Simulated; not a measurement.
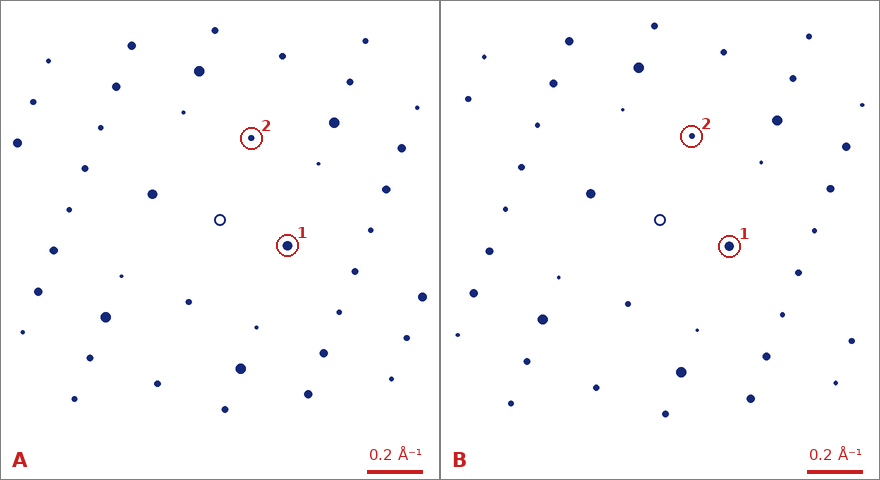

Kinematic electron diffraction patterns (200 kV, B = 0.5 Å², same scale) along [110] of the run's own cell, for the start and the end of one relaxation of Cs3O2 with the program, DFT PBE, scalar-relativistic, plane waves, PAW. k mesh 6×6×6. The start is a generated model structure, and the relaxation ends in the nearest stationary point of its symmetry, not necessarily the ground state. Spot 1 is -1 1 0 and spot 2 is 0 0 2 in both.

Start structure:

```
CELL_PARAMETERS angstrom
3.65715 2.11146 6.65656
-3.65715 2.11146 6.65656
0.00000 -4.22291 6.65656
ATOMIC_POSITIONS crystal
Cs 0.05625 0.44375 0.75000
Cs 0.75000 0.05625 0.44375
Cs 0.44375 0.75000 0.05625
Cs 0.94375 0.55625 0.25000
Cs 0.25000 0.94375 0.55625
Cs 0.55625 0.25000 0.94375
O 0.85218 0.85218 0.85218
O 0.64782 0.64782 0.64782
O 0.14782 0.14782 0.14782
O 0.35218 0.35218 0.35218
```

> Which pattern belongs to the start structure, and which to the relaxed one?

B is the start: its cell gives d(1) = 3.657 Å, d(2) = 3.019 Å and an angle of 90.0°. A is the relaxed structure, with d(1) = 3.752 Å (+2.6 %), d(2) = 3.091 Å (+2.4 %) and 90.0°.

> Summarise the relaxation behind the change.

The volume changed by +5.7 % to 32.61 Å³ an atom; with the mean shift removed, the atoms moved by up to 0.02 Å relative to the cell; the space group stayed R-3c (No. 167); the free energy fell by 7.2 meV an atom. Relaxed cell: a = 7.968 Å, b = 7.968 Å, c = 7.968 Å, α = 56.18°, β = 56.18°, γ = 56.18°.

Time and hardware: the PBE cell relaxation behind this (10 atoms in its input) took 13 min on one thread of Arm Neoverse V2, with a peak memory of 1.1 GiB. Command: `dft run input.yaml --threads 1 --pin off --max-ram 2560MiB --backend cpu --events-out ev --progress --plain --runs-dir out`. The host was shared, and the program was a development build.
